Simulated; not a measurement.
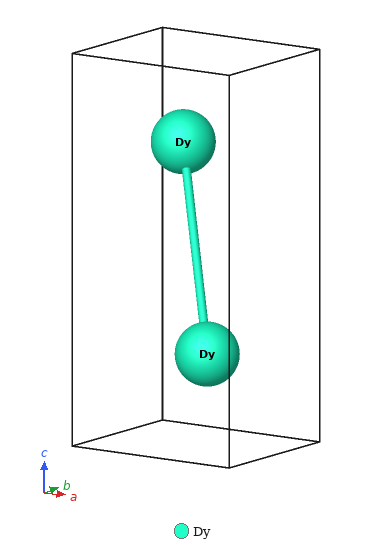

We look at a ball-and-stick model of the crystal slightly off an axis. The edges of the unit cell are marked.

Cell dimensions are a = 3.59 Å, b = 3.57 Å, c = 5.68 Å, α = 90.00°, β = 90.00°, γ = 119.82°.

How many atoms are there in one cell?

2 (dysprosium), counting shared atoms by their share.

Describe the bonded network.

The bonds build a three-dimensional framework.

Which ideal structure underlies this cell?

Strictly the space group is Cmcm (No. 63, within 0.01 Å). It is a distorted form of a primitive hexagonal structure, space group P6_3/mmc (No. 194) within 0.25 Å: hexagonal close-packed (Mg type).

Its origin is the standard structure of this element. The geometry comes from a coarse first relaxation with the program, DFT PBE+U, scalar-relativistic, plane waves, PAW.

Timing: the PBE+U fixed-volume relaxation behind this (2 atoms in its input) took 16 s of wall time on 4 threads (processor not recorded). The program was a development build.
